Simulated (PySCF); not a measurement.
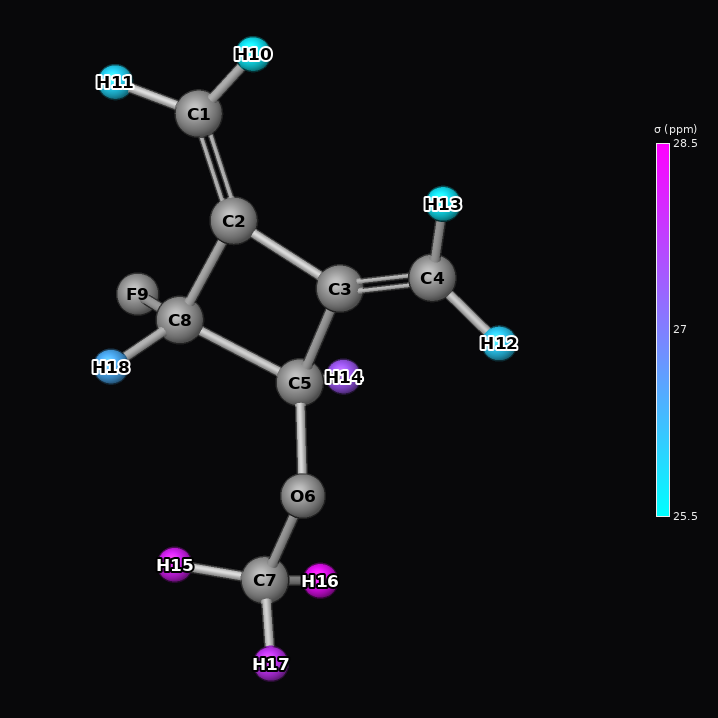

Atoms are coloured by their isotropic NMR shieldings (H only, the others grey). The computed structure is the end point of a GFN2-xTB optimisation. No frequency run is at hand to confirm it as a minimum. Method: GIAO PBE0/pcSseg-1 NMR shielding, non-relativistic, gas phase (PySCF 2.14.0).

Give the isotropic NMR shieldings of the H atoms atom by atom.

```tsv
atom	σ (ppm)
H10	25.70
H11	25.93
H12	26.02
H13	25.71
H14	27.44
H15	28.12
H16	28.32
H17	27.88
H18	26.40
```

Cost: the PBE0/pcSseg-1 NMR shielding run behind this (18 atoms in its input) took 39 s of wall time on one thread of Arm Neoverse V1, with a peak memory of 0.87 GiB. The host was shared with other jobs.
